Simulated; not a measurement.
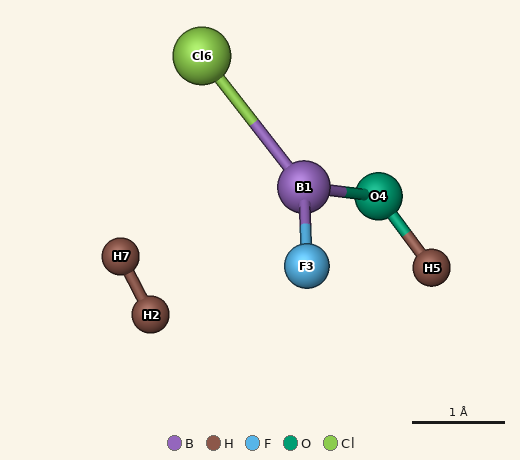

This is the input geometry for a relaxation of BH₃OClF. A ball-and-stick model, seen at a tilt.

The run was meant to prepare an end point of a later path (reaction) calculation, from a guessed geometry; whether the relaxed structure still is that end point isn't judged here.

The calculation used RKS PBE/def2-SVP.

Input file:
```yaml
crystal:
  periodic: [false, false, false]
  atoms:
    - { symbol: B, position_ang: [-0.11154, 0.521209, -0.315866] }
    - { symbol: H, position_ang: [0.012829, -0.190293, 1.969765] }
    - { symbol: F, position_ang: [0.968596, -0.229347, -0.540395] }
    - { symbol: O, position_ang: [-1.367831, 0.053941, -0.473387] }
    - { symbol: H, position_ang: [-1.37854, -0.885391, -0.738213] }
    - { symbol: Cl, position_ang: [0.122051, 2.279338, 0.113792] }
    - { symbol: H, position_ang: [0.083835, 0.527143, 2.002505] }
basis:
  gaussian: { orbitals: def2-SVP }
hamiltonian:
  xc: pbe
relax:
  f_tol: 0.03
  max_steps: 50
```

Launched with:
```bash
dft run input.yaml --threads 1 --pin off --max-ram 2048MiB --backend cpu --events-out ev --progress --plain --runs-dir out
```

> Predict the outcome.

The atom that moves furthest after the best rigid fit is H2 (1.18 Å). Largest moves by element: H 1.18 Å, F 0.47 Å, O 0.37 Å, B 0.35 Å, Cl 0.19 Å. Near-neighbour distances that change, for instance: B1–Cl6 1.825 → 1.765 Å, H2–H7 0.722 → 0.769 Å, B1–F3 1.334 → 1.339 Å. The energy falls by 4.23 kcal/mol in 19 accepted moves (22 points after the start). The largest force component goes from 1.9 to 0.013 eV/Å. The line search rejected the trial steps at points 7, 9, 14 of the run, counted from 0. The forces were under the threshold at step 10 (counted from 0), but the run went on from there. The run took 40 s on 1 thread of Arm Neoverse V2, with other jobs on the host, peak memory 0.15 GiB.

The structure at the end:

```xyz
7

B    -0.1779    0.5075   -0.6642
H     0.2206   -0.0422    3.1218
F     0.8913   -0.2210   -1.0084
O    -1.4378    0.0472   -0.8366
H    -1.4479   -0.8489   -1.2231
Cl    0.0699    2.1118    0.0296
H     0.2112    0.5222    2.5991
```

The end point in the same view:

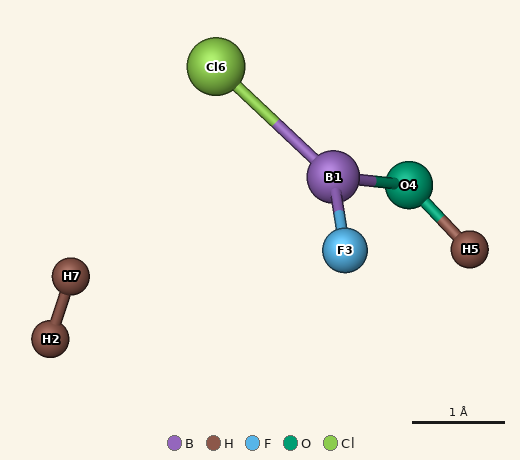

Limits of the set-up: the start holds two separate molecules, 2.3 Å apart at their closest, whose relative position is a soft coordinate and is computed without a dispersion correction.
